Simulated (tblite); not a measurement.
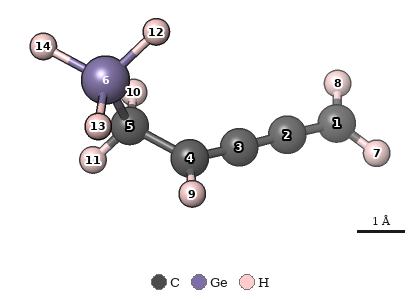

Fig. 1: The input geometry (ball-and-stick view, seen at a tilt; atoms are numbered from 1 in the order of the input). Sticks mark near contacts. Bond lengths as drawn: C–C 1.28 to 1.49 Å, C–Ge 1.95 Å, C–H 1.08 to 1.11 Å and Ge–H 1.54 to 1.56 Å.

**Geometry relaxation, with input and output: C₅H₈Ge**

- system: C₅H₈Ge, SMILES C=C=C=C[CH2][GeH3]
- method: GFN2-xTB geometry optimisation, gas phase (tblite 0.8.0)

**Input file**
```
{"job": {"kind": "relax", "xc": "GFN2-xTB", "basis": "xTB"}, "charge": 0, "multiplicity": 1}
C      3.518400     0.466500    -0.637500
C      2.328000     0.248200    -0.136300
C      1.183800     0.018000     0.378200
C     -0.006600    -0.196800     0.876100
C     -1.073200    -0.892100     0.099600
Ge    -2.610000     0.292600    -0.101900
H      4.322800     0.795500    -0.003800
H      3.680800     0.338400    -1.692500
H     -0.204400     0.098800     1.903600
H     -0.714600    -1.174100    -0.916300
H     -1.392600    -1.811800     0.624200
H     -2.174300     1.574900    -0.847800
H     -3.148300     0.671000     1.314800
H     -3.710700    -0.429500    -0.907500
```

The first line tells a small driver script what to run in tblite; the rest is the geometry in Å.

Command:
```bash
OMP_NUM_THREADS=1 python <driver script> task.json out
```

**The program's output**
```
step      E/eV     max force
  0    -451.12586    1.687
  1    -451.14840    2.704
  2    -451.20438    0.530
  3    -451.22553    0.548
  4    -451.24131    0.540
  5    -451.24783    0.284
  6    -451.25572    0.357
  7    -451.26157    0.387
  8    -451.26985    0.353
  9    -451.27574    0.310
 10    -451.27969    0.161
 11    -451.28192    0.153
 12    -451.28363    0.130
 13    -451.28494    0.084
 14    -451.28565    0.062
 15    -451.28600    0.055
 16    -451.28628    0.047
 17    -451.28667    0.060
 18    -451.28711    0.067
 19    -451.28743    0.051
 20    -451.28759    0.029
 21    -451.28769    0.030
 22    -451.28778    0.027
 23    -451.28786    0.023
 24    -451.28792    0.022
 25    -451.28797    0.023
 26    -451.28803    0.027
 27    -451.28809    0.027
 28    -451.28816    0.028
 29    -451.28823    0.023
 30    -451.28828    0.017
 31    -451.28833    0.018
 32    -451.28837    0.019
 33    -451.28841    0.017
 34    -451.28846    0.021
 35    -451.28851    0.026
 36    -451.28856    0.021
 37    -451.28860    0.015
 38    -451.28864    0.020
 39    -451.28869    0.023
 40    -451.28875    0.025
 41    -451.28881    0.018
 42    -451.28885    0.016
 43    -451.28890    0.024
 44    -451.28896    0.028
 45    -451.28902    0.027
 46    -451.28907    0.018
 47    -451.28910    0.016
 48    -451.28914    0.021
 49    -451.28920    0.029
 50    -451.28930    0.031
 51    -451.28939    0.023
 52    -451.28946    0.020
 53    -451.28953    0.023
 54    -451.28960    0.028
 55    -451.28969    0.023
 56    -451.28974    0.014
 57    -451.28976    0.013
 58    -451.28978    0.013
 59    -451.28981    0.015
 60    -451.28983    0.015
 61    -451.28986    0.015
 62    -451.28988    0.016
 63    -451.28990    0.020
 64    -451.28994    0.022
 65    -451.28999    0.021
 66    -451.29004    0.016
 67    -451.29008    0.018
 68    -451.29011    0.018
 69    -451.29018    0.028
 70    -451.29031    0.043
 71    -451.29048    0.047
 72    -451.29062    0.029
 73    -451.29069    0.022
 74    -451.29072    0.019
 75    -451.29075    0.017
 76    -451.29077    0.015
 77    -451.29079    0.006
```

**Trajectory as extended XYZ (Å, eV, eV/Å), 8 of the 78 frames kept, from step=0 to step=77**
```
14
Properties=species:S:1:pos:R:3:forces:R:3 step=0 energy=-451.12586
C     3.5184    0.4665   -0.6375   -0.4230  -0.0360   0.1330
C     2.3280    0.2482   -0.1363   -1.1100  -0.2700   0.5570
C     1.1838    0.0180    0.3782    1.5050   0.4650  -0.6050
C    -0.0066   -0.1968    0.8761    0.0920  -0.3150  -0.0010
C    -1.0732   -0.8921    0.0996    0.1500  -0.3500  -0.2720
Ge   -2.6100    0.2926   -0.1019   -0.7100   0.5400   0.0340
H     4.3228    0.7955   -0.0038    0.0940   0.1880  -0.1300
H     3.6808    0.3384   -1.6925    0.2610  -0.1490  -0.0310
H    -0.2044    0.0988    1.9036   -0.1300  -0.2250  -0.0750
H    -0.7146   -1.1741   -0.9163   -0.0600   0.0800   0.6740
H    -1.3926   -1.8118    0.6242    0.1730   0.2960  -0.1830
H    -2.1743    1.5749   -0.8478   -0.2950  -0.4900   0.3430
H    -3.1483    0.6710    1.3148    0.1680  -0.1020  -0.7630
H    -3.7107   -0.4295   -0.9075    0.2860   0.3680   0.3180
14
Properties=species:S:1:pos:R:3:forces:R:3 step=11 energy=-451.28192
C     3.5181    0.4762   -0.6426    0.0230  -0.0030  -0.0020
C     2.3327    0.2527   -0.1366   -0.1020   0.0190   0.0470
C     1.2069    0.0473    0.3887    0.0870   0.0080   0.0160
C     0.0233   -0.2348    0.8826    0.0250  -0.0840  -0.0110
C    -1.0528   -0.8968    0.0969   -0.1360   0.0640  -0.0300
Ge   -2.6234    0.2995   -0.1065   -0.0150   0.0280  -0.0230
H     4.3197    0.8848   -0.0477   -0.0280   0.0530  -0.0070
H     3.7434    0.2540   -1.6736   -0.0050  -0.0480   0.0160
H    -0.2193   -0.0034    1.9150    0.0850   0.0080  -0.0180
H    -0.6911   -1.1858   -0.8914    0.0100  -0.0390   0.0510
H    -1.3954   -1.7918    0.6243    0.0450  -0.0250  -0.0410
H    -2.2543    1.5594   -0.8115    0.0130   0.0450  -0.0440
H    -3.1770    0.6945    1.2228   -0.0030   0.0000   0.0640
H    -3.7316   -0.3564   -0.8675    0.0000  -0.0250  -0.0160
14
Properties=species:S:1:pos:R:3:forces:R:3 step=22 energy=-451.28778
C     3.5177    0.4801   -0.6392   -0.0090  -0.0010   0.0040
C     2.3331    0.2568   -0.1312    0.0160  -0.0010  -0.0040
C     1.2080    0.0363    0.3852   -0.0190  -0.0100   0.0170
C     0.0278   -0.2510    0.8835   -0.0080  -0.0190  -0.0090
C    -1.0619   -0.8945    0.0974    0.0070  -0.0080   0.0030
Ge   -2.6248    0.3128   -0.1079    0.0110  -0.0080   0.0030
H     4.3073    0.9262   -0.0567    0.0070   0.0140   0.0000
H     3.7464    0.2221   -1.6605    0.0110   0.0050  -0.0120
H    -0.1922   -0.0164    1.9199   -0.0120   0.0000  -0.0210
H    -0.6963   -1.1884   -0.8883   -0.0090   0.0040   0.0170
H    -1.4047   -1.7962    0.6141   -0.0040   0.0150  -0.0040
H    -2.2612    1.5715   -0.8242    0.0070   0.0040   0.0010
H    -3.1735    0.6972    1.2297    0.0030   0.0130   0.0070
H    -3.7264   -0.3570   -0.8686   -0.0010  -0.0060  -0.0020
14
Properties=species:S:1:pos:R:3:forces:R:3 step=33 energy=-451.28841
C     3.5176    0.4854   -0.6384   -0.0060  -0.0020   0.0030
C     2.3363    0.2478   -0.1284   -0.0050  -0.0020   0.0040
C     1.2110    0.0215    0.3868    0.0010   0.0000  -0.0080
C     0.0269   -0.2595    0.8804    0.0090  -0.0040  -0.0030
C    -1.0655   -0.8993    0.0960    0.0130  -0.0020   0.0100
Ge   -2.6210    0.3164   -0.1058    0.0070  -0.0010   0.0000
H     4.3026    0.9463   -0.0597   -0.0150  -0.0040  -0.0030
H     3.7505    0.2265   -1.6594   -0.0040   0.0080   0.0110
H    -0.1999   -0.0150    1.9132    0.0060  -0.0030  -0.0140
H    -0.7044   -1.1975   -0.8894    0.0010   0.0020   0.0040
H    -1.4153   -1.7969    0.6142    0.0020  -0.0020   0.0050
H    -2.2527    1.5722   -0.8245    0.0030   0.0020  -0.0070
H    -3.1654    0.7098    1.2317    0.0040   0.0000  -0.0030
H    -3.7213   -0.3582   -0.8638   -0.0150   0.0080   0.0000
14
Properties=species:S:1:pos:R:3:forces:R:3 step=44 energy=-451.28896
C     3.5143    0.4944   -0.6363    0.0010   0.0030  -0.0030
C     2.3359    0.2387   -0.1284   -0.0100   0.0030   0.0050
C     1.2100    0.0031    0.3808    0.0200   0.0190  -0.0060
C     0.0256   -0.2710    0.8767    0.0140   0.0030  -0.0010
C    -1.0693   -0.9113    0.0980   -0.0100   0.0040  -0.0060
Ge   -2.6147    0.3186   -0.1084    0.0030  -0.0040  -0.0050
H     4.2903    0.9671   -0.0542   -0.0180  -0.0130  -0.0140
H     3.7523    0.2427   -1.6582    0.0000   0.0050   0.0230
H    -0.1991   -0.0161    1.9069    0.0010  -0.0090   0.0050
H    -0.7090   -1.2161   -0.8853   -0.0040  -0.0080  -0.0090
H    -1.4229   -1.8036    0.6220   -0.0090  -0.0040   0.0050
H    -2.2343    1.5668   -0.8353    0.0050  -0.0050  -0.0010
H    -3.1458    0.7246    1.2302    0.0020   0.0070   0.0050
H    -3.7339   -0.3385   -0.8555    0.0040   0.0000   0.0020
14
Properties=species:S:1:pos:R:3:forces:R:3 step=55 energy=-451.28969
C     3.5063    0.5118   -0.6341    0.0010   0.0040  -0.0030
C     2.3253    0.2473   -0.1368   -0.0050   0.0000   0.0070
C     1.2007    0.0016    0.3702    0.0160   0.0000  -0.0160
C     0.0227   -0.2905    0.8707    0.0110  -0.0040   0.0050
C    -1.0774   -0.9316    0.1005   -0.0180   0.0030  -0.0070
Ge   -2.6010    0.3237   -0.1112    0.0010  -0.0050  -0.0160
H     4.2733    0.9857   -0.0415   -0.0090  -0.0120  -0.0160
H     3.7556    0.2664   -1.6546   -0.0030   0.0090   0.0180
H    -0.1956   -0.0440    1.9043   -0.0030  -0.0020   0.0150
H    -0.7262   -1.2529   -0.8807    0.0100  -0.0010  -0.0010
H    -1.4427   -1.8113    0.6371    0.0010  -0.0090   0.0040
H    -2.1932    1.5507   -0.8584   -0.0040   0.0040   0.0010
H    -3.1057    0.7575    1.2285   -0.0070   0.0130   0.0030
H    -3.7427   -0.3151   -0.8409    0.0080   0.0000   0.0070
14
Properties=species:S:1:pos:R:3:forces:R:3 step=66 energy=-451.29004
C     3.5000    0.5219   -0.6335   -0.0020   0.0010  -0.0020
C     2.3205    0.2528   -0.1355    0.0000  -0.0010   0.0010
C     1.1956   -0.0023    0.3659    0.0090  -0.0070   0.0030
C     0.0230   -0.3050    0.8731    0.0050  -0.0030   0.0060
C    -1.0810   -0.9415    0.1045   -0.0070   0.0070  -0.0060
Ge   -2.5929    0.3279   -0.1147   -0.0010  -0.0040  -0.0120
H     4.2695    0.9879   -0.0384   -0.0050  -0.0030  -0.0100
H     3.7462    0.2868   -1.6569    0.0000   0.0050   0.0070
H    -0.1879   -0.0664    1.9102   -0.0060  -0.0060   0.0120
H    -0.7286   -1.2674   -0.8749   -0.0050   0.0060  -0.0060
H    -1.4543   -1.8184    0.6408    0.0080   0.0110   0.0080
H    -2.1778    1.5449   -0.8741    0.0020  -0.0050  -0.0110
H    -3.0907    0.7889    1.2189   -0.0030  -0.0050   0.0060
H    -3.7423   -0.3107   -0.8325    0.0050   0.0060   0.0050
14
Properties=species:S:1:pos:R:3:forces:R:3 step=77 energy=-451.29079
C     3.4833    0.5443   -0.6357   -0.0020  -0.0040  -0.0010
C     2.3136    0.2515   -0.1281   -0.0030   0.0030  -0.0030
C     1.1951   -0.0230    0.3773    0.0010  -0.0020   0.0030
C     0.0272   -0.3382    0.8882    0.0000  -0.0010   0.0030
C    -1.0869   -0.9517    0.1152    0.0010   0.0000  -0.0030
Ge   -2.5761    0.3407   -0.1260    0.0010  -0.0040  -0.0050
H     4.2607    0.9943   -0.0389   -0.0060   0.0000  -0.0010
H     3.7143    0.3448   -1.6700   -0.0010   0.0000   0.0010
H    -0.1718   -0.1320    1.9347   -0.0020   0.0020   0.0040
H    -0.7391   -1.2848   -0.8635    0.0050  -0.0010  -0.0010
H    -1.4776   -1.8197    0.6531   -0.0010   0.0030  -0.0020
H    -2.1431    1.5212   -0.9319    0.0000   0.0020   0.0020
H    -3.0589    0.8514    1.1950    0.0040  -0.0010   0.0010
H    -3.7415   -0.2992   -0.8164    0.0040   0.0020   0.0020
```

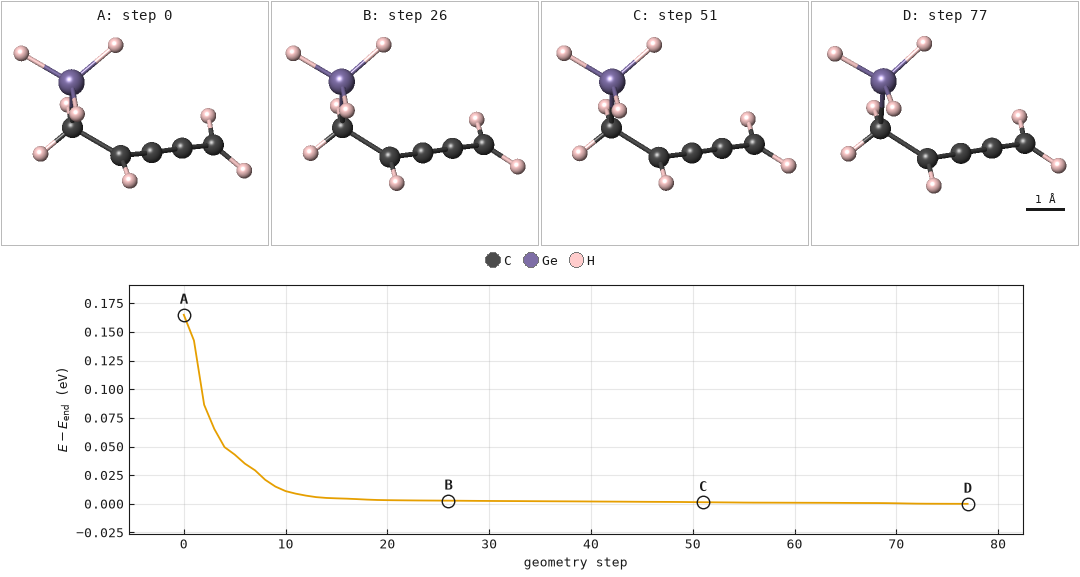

Fig. 2: Frames of the relaxation (ball-and-stick view, seen at a tilt) above the curves, on which the letters mark them (steps are counted from 0).

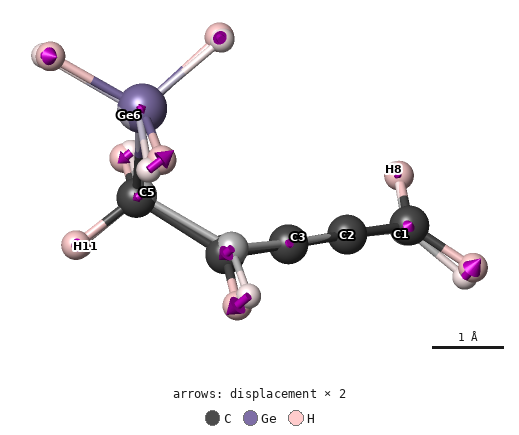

Fig. 3: Start (faint) and end (solid) with the displacements as pink arrows, magnified 2 times (ball-and-stick view, seen at a tilt). The two geometries are laid on each other by the best rigid fit. The energy falls by 0.165 eV in 77 geometry steps. Largest force component: 1.5 eV/Å at the start, 0.006 eV/Å at the end. The largest moves after the best rigid fit, 0.24 Å, are those of H9 and H13. Largest moves by element: H 0.24 Å, C 0.15 Å, Ge 0.06 Å. Among the contacts that change: Ge6–H13 1.562 → 1.496 Å, Ge6–H12 1.546 → 1.494 Å, Ge6–H14 1.543 → 1.498 Å, C5–Ge6 1.951 → 1.987 Å. Among the angles that change: H7–C1–H8 120.1° → 117.0°, C5–C4–H9 119.3° → 116.2°, C3–C4–C5 122.0° → 124.2°. (Atoms are counted from 1 in the order of the input.)

**Results in brief**

```json
{"quantity": "outcome", "value": "converged"}
{"quantity": "total energy", "value": "−451.2908 eV"}
{"quantity": "hardware", "value": "1 CPU thread, shared host"}
{"quantity": "peak memory", "value": "0.18 GiB"}
```

The GFN2-xTB geometry optimisation behind this (14 atoms in its input) took 0.34 s on one thread of Arm Neoverse V2. The machine was shared with other jobs, which can slow a run.
